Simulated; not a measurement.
## Electronic structure of BCl6HSi in real space

```yaml
atoms:
  - { symbol: B, position_ang: [-1.3837, -0.1748, 0.0961] }
  - { symbol: Cl, position_ang: [-0.3704, -1.3721, 1.1618] }
  - { symbol: Cl, position_ang: [-2.1081, -0.9577, -1.3226] }
  - { symbol: Cl, position_ang: [-2.3450, 0.9666, 1.0514] }
  - { symbol: Si, position_ang: [1.1319, 0.0840, -0.0568] }
  - { symbol: H, position_ang: [-0.4032, 0.5620, -0.3901] }
  - { symbol: Cl, position_ang: [1.5084, 1.3898, 1.4291] }
  - { symbol: Cl, position_ang: [2.4840, -1.4373, -0.0841] }
  - { symbol: Cl, position_ang: [1.4860, 0.9394, -1.8846] }
```

A transition-state structure; geometry: PBE0-D4/def2-TZVP.

All numbers below come from RKS PBE0-D4/def2-TZVPP.

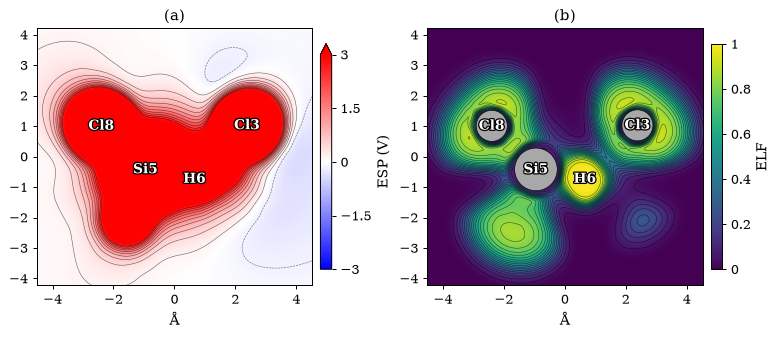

Figure 1. (a) molecular electrostatic potential; (b) electron localisation function on the plane of atoms H6, Si5 and Cl8. Grey discs cover the atomic cores in the ELF map.

Interpret the plot.

- The section cuts through Cl, Si and H sites.
- Si–Cl (2.04 Å): the ELF peaks at about 0.85 between the atoms; a shared but strongly polarised pair.
- Si–H (1.64 Å): the ELF climbs to about 1 towards the hydrogen, as it does in any bond to H.
- The ELF also peaks beside Cl7, Cl8 and Cl3, away from the bonds: lone-pair regions.
- In this plane, outside the dense part of the molecule, the potential is most negative (−0.4 V) near Cl3.

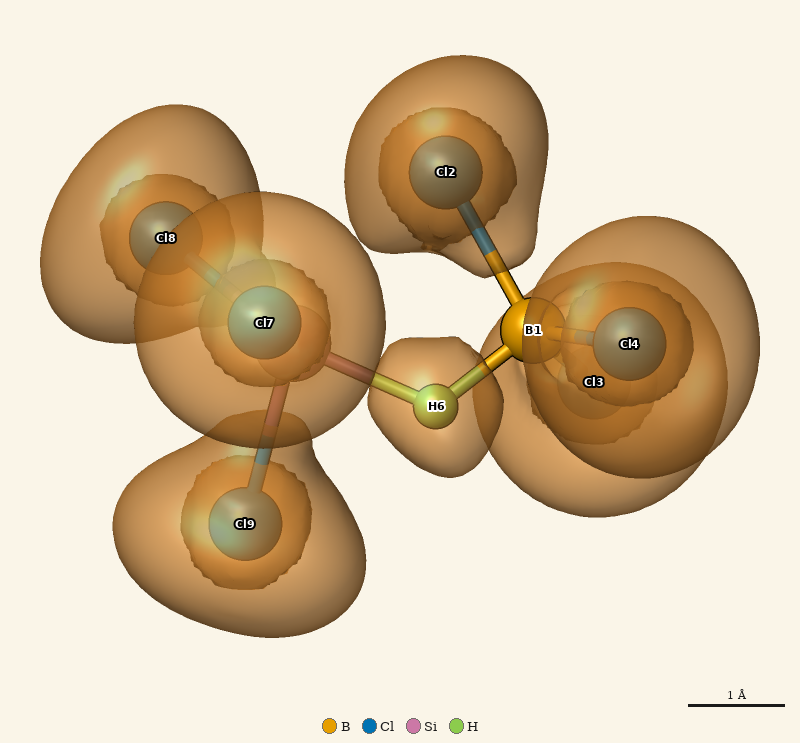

Figure 2. Isosurface of the electron localisation function at 0.75 (orange), seen from one side. Only the valence region is drawn (cores and ρ < 0.01 e/Å³ removed).

Describe the localisation domains.

The surface consists of one region around a hydrogen nucleus and six regions on Cl in which the atom's valence shell and bonds are merged. Along the contacts the grid gives the following. B–Cl (1.77 Å): the ELF peaks at about 0.90 between the atoms: a shared but strongly polarised pair. Si–Cl (2.01 Å): the ELF peaks at about 0.85 between the atoms; a shared but strongly polarised pair.

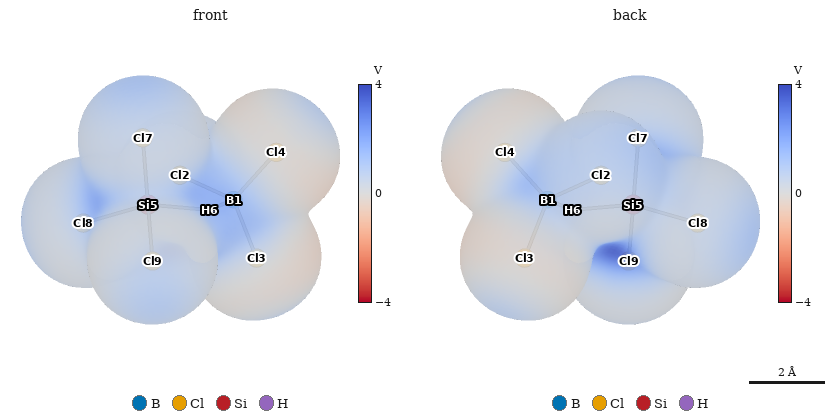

Figure 3. The electrostatic potential painted on the density surface at 0.004 e/bohr³, seen from the front and from behind; the colour scale runs from red (negative) to blue (positive).

Where is the surface potential most negative and most positive?

The most negative region (about −0.3 V) lies over Cl3 and Cl4, the most positive (about +3.2 V) over Si5. Cl2 shows a σ-hole: about +1.2 V at the tip opposite its bond, against about +0.5 V on its flanks. Cl3 shows a σ-hole: about +0.7 V at the tip opposite its bond, against about −0.1 V on its flanks. Cl4 shows a σ-hole: about +0.7 V at the tip opposite its bond, against about −0.2 V on its flanks. Cl7 shows a σ-hole: about +1.2 V at the tip opposite its bond, against about +0.3 V on its flanks. Cl8 shows a σ-hole: about +1.1 V at the tip opposite its bond, against about +0.3 V on its flanks. Cl9 shows a σ-hole: about +0.9 V at the tip opposite its bond, against about +0.2 V on its flanks.

The PBE0-D4/def2-TZVPP run behind this (9 atoms in its input) took 2.2 s of wall time on one NVIDIA H100 GPU, with 4 threads of AMD EPYC 7R13. The command was `dft run in.yaml --threads 4 --pin off --events-out ev --progress --plain --max-ram 63488MiB --backend cuda --devices 0, --max-vram 37GiB`. The host and GPU were shared, and the program was a development build.
